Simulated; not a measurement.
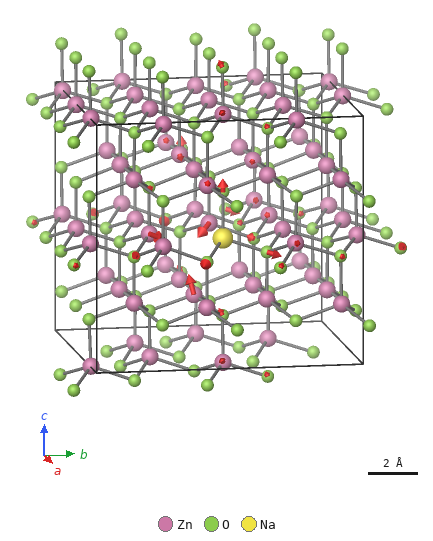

This is a relaxation of a defect cell of composition Zn₄₇O₄₇Na (cell charge −1). The starting structure is drawn; red arrows show the displacements, 3 times their true length.

Style: ball-and-stick. Shown: the cell of the calculation (origin shifted), slightly off an axis.

Method: DFT, PBEsol, PAW, plane waves. Set-up: plane-wave cutoff 420 eV; k-point mesh 1 × 1 × 1; mesh shifted by (0.25, 0.25, 0.25); no spin polarisation; atoms relaxed in a fixed cell; force threshold 0.03 eV/Å; at most 80 steps.

**What happened in the run?**

The largest move is that of a Zn atom, 0.32 Å along [1 −1 −1]. Largest moves by element: Zn 0.32 Å, O 0.22 Å, Na 0.05 Å. The lattice vectors keep their values. Near-neighbour distances that change, for instance: Na–O 1.958 → 2.186 Å, Na–O 2.008 → 2.170 Å, O–Zn 1.906 → 2.026 Å, O–Zn 2.012 → 1.912 Å. Among the angles between lasting bonds that change: O–Zn–O 111.0° → 99.0°, O–Zn–O 108.1° → 99.0°, Zn–O–Zn 107.4° → 116.0°. Over 5 geometry steps the energy falls by 1.603 eV per cell of the calculation. Largest force component: 2.3 eV/Å at the start, 0.0096 eV/Å at the end.

Limits of the set-up: the cell is charged, on a uniform background, and energies carry no finite-size correction.

Timing: the PBEsol relaxation behind this (95 atoms in its input) took 5.7 s of wall time on one NVIDIA GB200 GPU, with 8 threads of Arm Neoverse V2. The command was `dft run in.yaml --threads 8 --pin off --max-ram 118750MiB --runs-dir r --events-out ev --progress --plain --backend cuda --devices 0, --max-vram 170GiB`. The host was shared with other jobs. The program was a development build.
